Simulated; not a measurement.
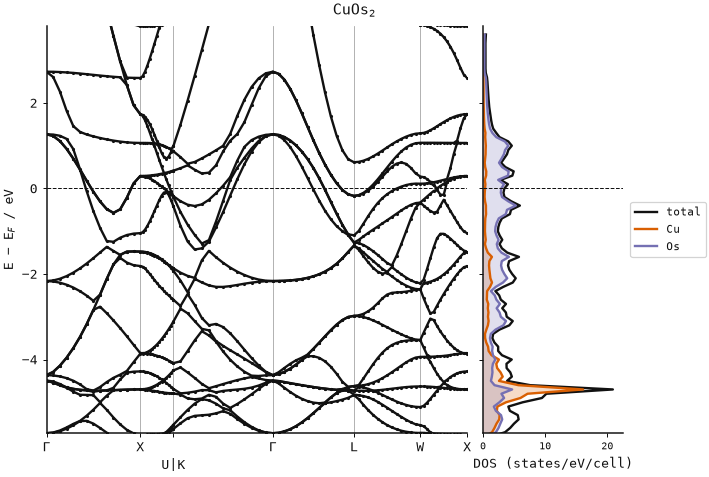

What does this figure show?

Band structure and density of states of CuOs₂, space group Fm-3m, 3 atoms in the cell. Method: DFT PBE, scalar-relativistic, plane waves, PAW, no spin polarisation, 14×14×14 k mesh, 420 eV cutoff. Energies are counted from the Fermi level. The partial curves are projected on Löwdin-orthogonalised atomic shells.

A metal: 5 bands cross the Fermi level along this path. Bands cross the Fermi level on every line of the path. At Γ the nearest levels lie 2.17 eV below and 1.27 eV above the Fermi level. The density of states at the Fermi level is about 3.4 per eV and cell (mean within 0.25 eV), or 1.1 per atom.

The structure is an invented one, so it need not be a known or stable phase. Spin-orbit coupling is left out, which matters for Os.

Cost: the PBE single point behind this (3 atoms in its input) took 24 s of wall time on one thread of Intel Xeon 6975P-C (Granite Rapids), with a peak memory of 0.52 GiB. The host was shared with other jobs. The program was a development build.
